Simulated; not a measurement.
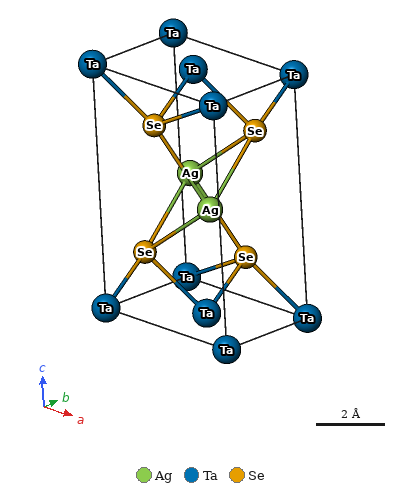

The input geometry (ball-and-stick view of the reduced cell, seen slightly off an axis). An atom can appear more than once, as a periodic image. Near neighbours in the periodic cell (some may lie outside the picture): Ag has 6 Se at 3.16 Å; Ta has 6 Se at 2.72 Å; Se has 3 Ag at 3.16 Å and 3 Ta at 2.72 Å.

# Single-point calculation, with input and output: TaAgSe2 (part 1 of 2)

System: TaAgSe2 (R-3m, 8 atoms in the cell).
Method: DFT LDA+U, scalar-relativistic, plane waves, PAW, Ueff = 1 eV on Ta atom 2 d; Ueff = 1 eV on Ta atom 6 d, spin-polarised.

The structure was built on a prototype by a generator; it need not be a known phase. It belongs to a series of runs on one base structure; here: total moment locked. Figures and captions count atoms from 1; the log counts them from 0 in places.

### The program's output
```
Warning: output.stress: scf.convergence.dr2_threshold = 1e-7 eV (the SCF's general default) is looser than the 8e-10 eV advised for a printed stress (1e-10 eV for each atom of the cell: 8). What an SCF threshold leaves in a stress goes as its square root, and in the free energy as the threshold itself, and one threshold admits the most on a small cell: of the crystals measured, under no hybrid functional and no lock of the moments, on runs that ended without the residual-converged pass, on stresses that held no estimate of that error, the worst erred by over 100 MPa in a component at 1e-7 eV an atom and by under 5 at 1e-10. Set scf.convergence.dr2_threshold to 8e-10 eV or tighter. The threshold is an SCF's pass mark: one that does not reach it within its budget of iterations ends unconverged, or closes short of it on a stop that the run arms, and scf.convergence.dr2_threshold's page says what that costs each kind of run
basis.fft_grid_basis auto: the FFT boxes are laid along the combinations [[1, -1, 0], [0, 1, 0], [-1, -1, 1]] of the cell's own vectors, 3.982, 7.584 and 6.896 Å long. The dense box has 27×54×48 points. Along the cell's own vectors, as sized, it would have 54×54×108, 4.50 times as many. Of the 8 symmetry operations that the crystal satisfies within crystal.symmetry.tolerance (time reversal apart; of a slab, those that keep its plane) the dense box along the cell's own vectors carries 8, and the one as laid loses 6 of those. basis.fft_grid_basis: typed keeps the cell's own vectors: state it where this run's energies or levels are differenced outside the engine with another run's, or held beside a run that keeps those vectors.
Ag: projections on atomic orbitals take those of the free atom [Ar 3d10] 4s2 4p6 4d10 5s1, of charge +0.00 (hamiltonian.pseudopotentials.projection_atoms); the dataset's partial waves leave at most 1.2e-5 of an orbital's norm unspanned inside its sphere
Ta: projections on atomic orbitals take those of the free atom [Kr 4d10 4f14] 5s2 5p6 5d3 6s2, of charge +0.00 (hamiltonian.pseudopotentials.projection_atoms); the dataset's partial waves leave at most 6.0e-5 of an orbital's norm unspanned inside its sphere
Se: projections on atomic orbitals take those of the free atom [Ar] 3d10 4s2 4p4, of charge +0.00 (hamiltonian.pseudopotentials.projection_atoms); the dataset's partial waves leave at most 2.3e-6 of an orbital's norm unspanned inside its sphere
Engine: dft, aarch64-unknown-linux-gnu
Pseudopotentials: kind: paw
Pseudopotential: Ag, paw, valence charge 19, recommended cutoff 420 eV (normal), Ag.paw
Pseudopotential: Ta, paw, valence charge 13, recommended cutoff 420 eV (normal), Ta.paw
Pseudopotential: Se, paw, valence charge 16, recommended cutoff 420 eV (normal), Se.paw
Functional definition: SPW92
  exchange = slater_x
  correlation = pw_c
Crystal: 8 atoms, lattice volume = 198.453 Å³
Basis set: ecut = 420 eV, 3909 PW (Γ), FFT grids on a1−a2, a2, −a1−a2+a3
Bands: 78, of which v1, the nominal top of the filled ones, is band 64 counted from 1 (63 counted from 0)
Symmetry: 8 space group operations
Space group: R-3m (ITA 166), of the structure as read, at distance tolerance 5.8e-5 Å
Magnetic group: BNS 166.97 (UNI 1327), of the structure as read, at distance tolerance 5.8e-5 Å
k-points: 34 of 108
Non-local potential: Ag, projectors of the file, l = 0: 3, l = 1: 2, l = 2: 2, l = 3: 1
Non-local potential: Ta, projectors of the file, l = 0: 3, l = 1: 2, l = 2: 2, l = 3: 1
Non-local potential: Se, projectors of the file, l = 0: 2, l = 1: 2, l = 2: 3, l = 3: 1
PAW form: soft (Blöchl's): semilocal exchange-correlation on the pseudo side does not see the compensation charge
PAW frozen core: Ag, regenerated for the run's functional, and the local potential with it (the file was generated under x = pbe(κ = 0.804, μ = 0.2195149727645171), c = pbe(β = 0.06672455060314922))
PAW frozen core: Ta, regenerated for the run's functional, and the local potential with it (the file was generated under x = pbe(κ = 0.804, μ = 0.2195149727645171), c = pbe(β = 0.06672455060314922))
PAW frozen core: Se, regenerated for the run's functional, and the local potential with it (the file was generated under x = pbe(κ = 0.804, μ = 0.2195149727645171), c = pbe(β = 0.06672455060314922))
PAW one-centre angular grid: Ag, 590 points (default); XC on 64 Gauss nodes
PAW one-centre angular grid: Ta, 590 points (default); XC on 64 Gauss nodes
PAW one-centre angular grid: Se, 590 points (default); XC on 64 Gauss nodes
Initial density: superposition of atomic densities (chi_scale 0.1, normalization cell, long waves kept (reshape's long-wave potential 0.09 eV rms))
Starting moments: Σ|m| = 1 μB on 2 of 8 sites
Initial wavefunctions: pseudopotential atomic-orbital guess
Functional: x = slater, c = lda
SCF iter   1: F=—  HF=-55815.252132 eV  |F-HF|=—  |Δ(HF+E_count)|=         —  Δρ=3.24e-2 (↑2.93e-2 ↓3.24e-2)  dr2=2.96e1  dr2_m=5.52e-2  M=1.000 μB ∫|m|=1.119 μB  β_m=0.30  ethr=3.10e-3  ⟨swp⟩=6.0  Hψ=16943  notcnv=0  defer=32
preconditioner: auto → Kerker (q_TF=auto, 2.536 Å⁻¹)  [metal: Δε(μ)=0.002 eV  Ē_g=6.714 eV  σ=0.050 eV  W_gap=0.02  n_scr=54 (ndim 8)  ℏωp=19.7 eV  f_vac=0.023  D(μ)=15.05/eV (n_scr^D=186)]
spin=Collinear: Kerker preconditioning applied to the charge; magnetization (m = ρ↑ − ρ↓) channel mixes plain (no charge-response kernel on spin).
SCF iter   2: F=—  HF=-55812.883119 eV  |F-HF|=—  |Δ(HF+E_count)|=    2.37e0  Δρ=1.84e-2 (↑1.47e-2 ↓1.84e-2)  dr2=9.33e0  dr2_m=3.61e-2  M=1.000 μB ∫|m|=1.026 μB  β_m=0.44  ethr=3.10e-3  ⟨swp⟩=2.3  Hψ=6789  notcnv=0  defer=462
SCF iter   3: F=—  HF=-55811.702967 eV  |F-HF|=—  |Δ(HF+E_count)|=    1.18e0  Δρ=6.82e-3 (↑6.27e-3 ↓6.82e-3)  dr2=1.71e0  dr2_m=6.02e-3  M=1.000 μB ∫|m|=1.041 μB  β_m=0.56  ethr=3.10e-3  ⟨swp⟩=2.2  Hψ=6865  notcnv=0  defer=441
SCF iter   4: F=—  HF=-55811.417347 eV  |F-HF|=—  |Δ(HF+E_count)|=   2.86e-1  Δρ=2.89e-3 (↑2.62e-3 ↓2.89e-3)  dr2=1.43e-1  dr2_m=4.26e-4  M=1.000 μB ∫|m|=1.062 μB  β_m=0.73  ethr=1.34e-3  ⟨swp⟩=2.2  Hψ=6675  notcnv=0  defer=464
SCF iter   5: F=—  HF=-55811.386722 eV  |F-HF|=—  |Δ(HF+E_count)|=   3.06e-2  Δρ=1.03e-3 (↑1.03e-3 ↓8.25e-4)  dr2=1.94e-2  dr2_m=2.59e-4  M=1.000 μB ∫|m|=1.076 μB  β_m=0.87  ethr=1.12e-4  ⟨swp⟩=2.1  Hψ=7288  notcnv=0  defer=485
SCF iter   6: F=—  HF=-55811.383820 eV  |F-HF|=—  |Δ(HF+E_count)|=   2.90e-3  Δρ=5.88e-4 (↑5.88e-4 ↓4.15e-4)  dr2=4.96e-3  dr2_m=5.34e-5  M=1.000 μB ∫|m|=1.082 μB  β_m=0.93  ethr=1.51e-5  ⟨swp⟩=2.0  Hψ=6557  notcnv=0  defer=485
SCF iter   7: F=—  HF=-55811.383367 eV  |F-HF|=—  |Δ(HF+E_count)|=   4.53e-4  Δρ=1.90e-4 (↑1.90e-4 ↓1.75e-4)  dr2=2.64e-4  dr2_m=2.75e-6  M=1.000 μB ∫|m|=1.084 μB  β_m=0.97  ethr=3.87e-6  ⟨swp⟩=2.0  Hψ=6370  notcnv=0  defer=485
SCF iter   8: F=—  HF=-55811.383342 eV  |F-HF|=—  |Δ(HF+E_count)|=   2.54e-5  Δρ=7.31e-5 (↑7.31e-5 ↓5.20e-5)  dr2=5.16e-5  dr2_m=1.37e-6  M=1.000 μB ∫|m|=1.084 μB  β_m=0.98  ethr=2.06e-7  ⟨swp⟩=2.0  Hψ=8831  notcnv=0  defer=485
SCF iter   9: F=—  HF=-55811.383401 eV  |F-HF|=—  |Δ(HF+E_count)|=   5.89e-5  Δρ=2.23e-5 (↑2.23e-5 ↓1.60e-5)  dr2=3.15e-6  dr2_m=9.91e-8  M=1.000 μB ∫|m|=1.084 μB  β_m=0.99  ethr=4.03e-8  ⟨swp⟩=2.0  Hψ=6644  notcnv=0  defer=485
SCF iter  10: F=—  HF=-55811.383401 eV  |F-HF|=—  |Δ(HF+E_count)|=   3.06e-7  Δρ=8.78e-6 (↑8.78e-6 ↓7.10e-6)  dr2=5.12e-7  dr2_m=1.50e-8  M=1.000 μB ∫|m|=1.085 μB  β_m=0.81  ethr=2.46e-9  ⟨swp⟩=2.0  Hψ=8912  notcnv=0  defer=485
SCF iter  11: F=—  HF=-55811.383400 eV  |F-HF|=—  |Δ(HF+E_count)|=   6.60e-7  Δρ=2.89e-6 (↑2.89e-6 ↓2.54e-6)  dr2=1.08e-7  dr2_m=2.07e-9  M=1.000 μB ∫|m|=1.085 μB  β_m=0.91  ethr=7.81e-11  ⟨swp⟩=10.9  Hψ=23794  notcnv=0
iter 12 did not close the SCF: its close was put off for a magnetic moment that had not settled (scf_convergence_deferred on its scf_iter line)
SCF iter  12: F=-55811.383400 eV  HF=-55811.383400 eV  |F-HF|=1.49e-9  |Δ(HF+E_count)|=   7.49e-9  Δρ=1.08e-6 (↑1.08e-6 ↓9.48e-7)  dr2=7.50e-9  dr2_m=6.88e-10  M=1.000 μB ∫|m|=1.085 μB  β_m=0.95  ethr=7.81e-11  ⟨swp⟩=3.0  Hψ=12226  notcnv=0
SCF iter  13: F=-55811.383400 eV  HF=-55811.383400 eV  |F-HF|=1.46e-11  |Δ(HF+E_count)|=   1.76e-9  Δρ=3.38e-7 (↑3.38e-7 ↓2.14e-7)  dr2=4.55e-10  dr2_m=8.61e-11  M=1.000 μB ∫|m|=1.085 μB  ethr=5.86e-12  ⟨swp⟩=1.2  Hψ=12094  notcnv=0
SCF 1 converged in 13 iterations: F = -55811.383400 eV  dr2 = 4.55e-10
  greatest PAW one-centre occupation: 1.002 electrons in one spin orbital (limit 2), on the Ag atom at site 4 (counted from 0), in its partial waves of l = 0
```

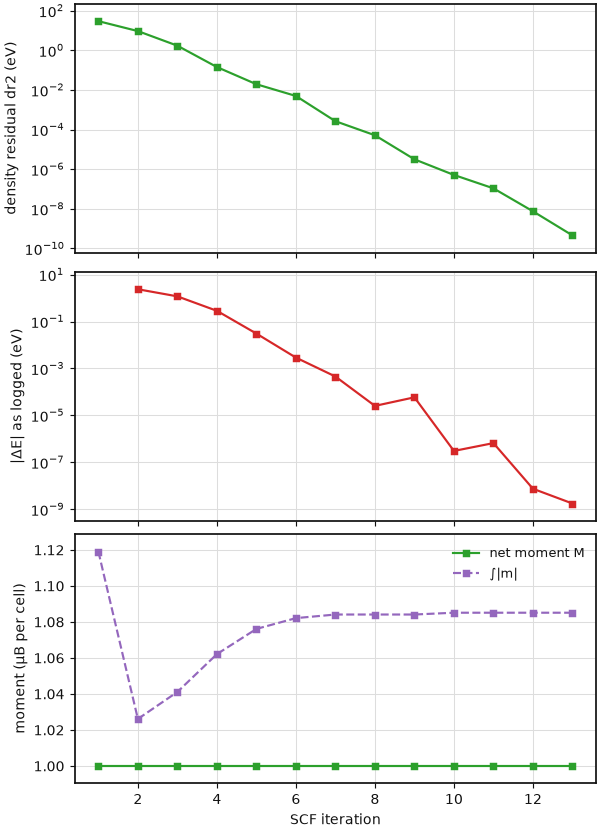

Convergence of the self-consistent field: density residual dr2, size of the energy change and magnetic moment against the SCF iteration. The residual falls at every step. The net moment stays at 1.0 μB per cell.

```
SCF converged after 13 iterations
Stability checked in part: among states of this total moment the steps that led to this state did not find it unstable. No probe was made; neither looks for a lower state of another moment (fixed_total_moment; see scf.lower_state_search)
Magnetization: 1.0000 μB (64.5000 up, 63.5000 down)
Absolute magnetization: 1.0838 μB (∫|ρ↑−ρ↓|, with the PAW one-centre terms)
Spin contamination: 0.0431 ħ² per cell (⟨S²⟩ above its minimum at these occupations)
Per-site moments (μB) at R_I (Å): [(0.003254292457921314, 1.303700299393399), (0.3141373153881751, 1.1199735796826153), (-0.0033904092307134102, 1.1199735796826156), (-0.0033904092307137776, 1.1199735796826147), (0.003254292457921358, 1.3037002993933982), (0.31413731538817463, 1.1199735796826147), (-0.0033904092307135997, 1.1199735796826158), (-0.00339040923071369, 1.1199735796826153)]
Free energy (F): -55811.383400 eV
Harris-Foulkes:  -55811.383400 eV  (|F-HF|=1.46e-11)
Internal energy: -55811.376046 eV  (E = F + TS)
E sigma→0 (E₀):  -55811.379723 eV
Entropy (-TS):   -0.007354 eV (-0.919 meV/atom)
Fermi energy:    10.265192 (↑ 10.316650, ↓ 10.213733) eV
--- Per-component energies (eV) ---
  E_band       = -2631.696937
  E_kinetic    = 2249.114585
  E_local      = -16994.852607  (includes V_loc(G=0)·N_el)
  E_nonlocal   = -2136.882295
  E_hartree    = 7862.530874
  E_xc         = -1202.602887
  E_vxc        = -1254.899180  (∫ρ·V_xc dr)
  E_hubbard    = 2.287254  (on-site DFT+U / exact-exchange correction)
  E_vhub       = 0.804880  (the Hubbard potential's part of the band-sum identity)
  E_paw        = -31152.818711  (= ΣΔE_a)
  E_vpaw       = -220.041943  (= ΣTr[D̂ρ^β])
  E_aug_tail   = -0.001601  (compensation charges beyond the density's cutoff)
  E_ewald      = -14448.987527
  E_core_change = 10.836870  (= ΣΔE_core)
  E_smearing   = -0.007354  (= −TS)
  E_closure    = -0.000000  (closes the sum)
  Σ components = -55811.383400   (vs F -55811.383400, Δ=0.00e0)
--- Forces (eV/Å), atoms counted from 1 ---
  atom   1  Ag     0.00000000     0.00000000     0.00000000
  atom   2  Ta    -0.00000000     0.00000000    -0.00000000
  atom   3  Se    -0.00000000     0.00000047    -0.12805929
  atom   4  Se     0.00000000    -0.00000047     0.12805929
  atom   5  Ag     0.00000000     0.00000000     0.00000000
  atom   6  Ta     0.00000000     0.00000000     0.00000000
  atom   7  Se    -0.00000000     0.00000047    -0.12805929
  atom   8  Se     0.00000000    -0.00000047     0.12805929
  max |Σ_I F_I| component: 5.42e-20 eV/Å
--- Stress (GPa, compression-positive) ---
      -15.467583       0.000000       0.000000
        0.000000     -15.467584      -0.000000
        0.000000      -0.000000      -6.528845
  P = ⅓ Tr σ = -12.4880 GPa (-124.880 kbar)
--- Band table (eV; the first three rows and the last of 68) ---
```

Time and hardware: the run behind this (8 atoms in its input) needed 47 s on 4 threads of Arm Neoverse N1, with a peak memory of 1.3 GiB. Launch command: `dft run input.yaml --threads 4 --pin off --max-ram 6144MiB --backend cpu --events-out ev --progress --plain --runs-dir out`. The host was shared, and the program was a development build.
